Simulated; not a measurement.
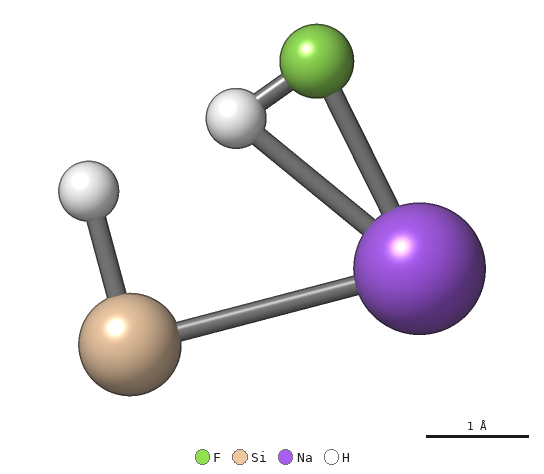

Rendered structure (ball-and-stick style).

Describe the molecule.

Formula FH₂NaSi. The point group is Cs. All atoms lie on one plane. Coordination, clear cases only: 1 Si bent.

The parts below concern this one geometry. Atoms keep their numbers from picture to picture. The computed structure is the end point of a PBE0-D4/def2-TZVP optimisation. No frequency run is at hand to confirm it as a minimum.

### Electronic properties

No frequency run is at hand to confirm it as a minimum. Properties computed with RKS PBE0-D4/def2-TZVPP.

Computed properties:

- HOMO energy (Kohn–Sham orbital): −4.30 eV
- LUMO energy (Kohn–Sham orbital): −2.42 eV
- HOMO–LUMO gap: 1.88 eV

### Charges

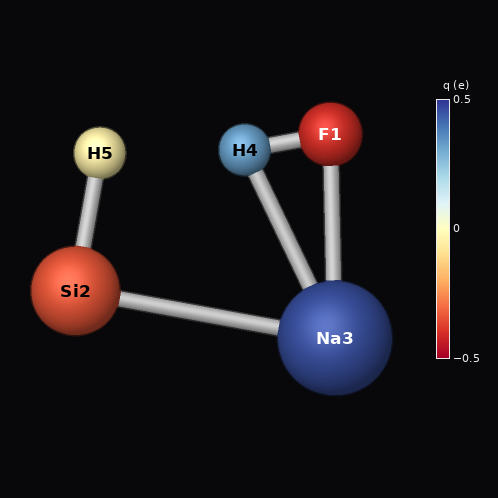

Atoms are coloured by their Mulliken charges. No frequency run is at hand to confirm it as a minimum. Method: RKS PBE0-D4/def2-TZVP.

Which atom carries the highest charge (most positive or least negative)?

Na3 (0.46 e).

And the lowest?

F1 (−0.40 e).

List the Mulliken charges.

```json
{"atom": "F1", "value (e)": "−0.40"}
{"atom": "Si2", "value (e)": "−0.34"}
{"atom": "Na3", "value (e)": "0.46"}
{"atom": "H4", "value (e)": "0.32"}
{"atom": "H5", "value (e)": "−0.04"}
```

### Dipole moment

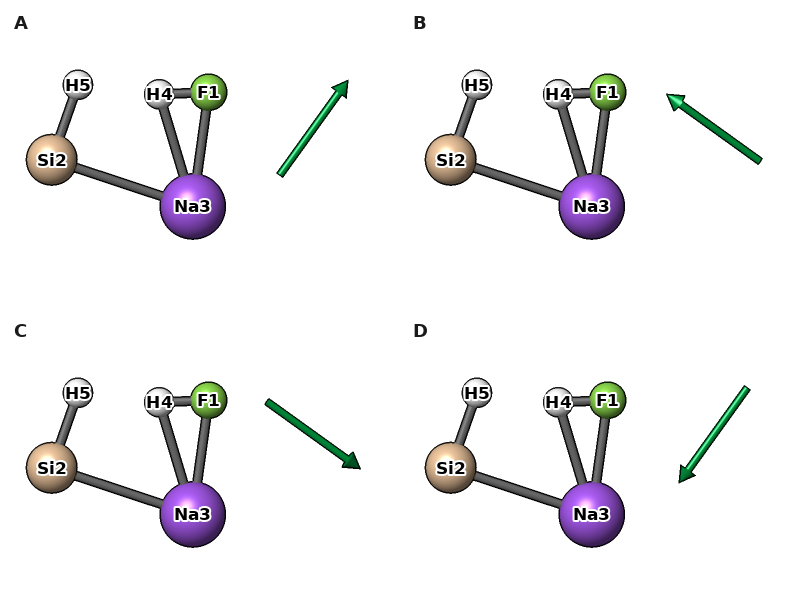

The same molecule four times, each with an arrow. No frequency run is at hand to confirm it as a minimum. Properties computed with RKS PBE0-D4/def2-TZVP.

Which arrow points along the dipole moment, from the negative to the positive end?

C. The dipole moment is 5.43 D; it points from the side of H5 to the side of Na3 (the outermost atoms at the two ends).

Mulliken values depend strongly on the basis set and can even reverse the polarity of a bond.

Wall time of the runs with 5 atoms in the input: PBE0-D4/def2-TZVPP, 2.1 s; PBE0-D4/def2-TZVP, 40 s. They ran on 2 threads of Arm Neoverse V2. Launch command: `dft run in.yaml --threads 2 --pin off --events-out ev --progress --plain --max-ram 4352MiB`. The times give a sense of scale, and aren't a controlled comparison. The hosts were shared, so the times are rough. The program was a development build.
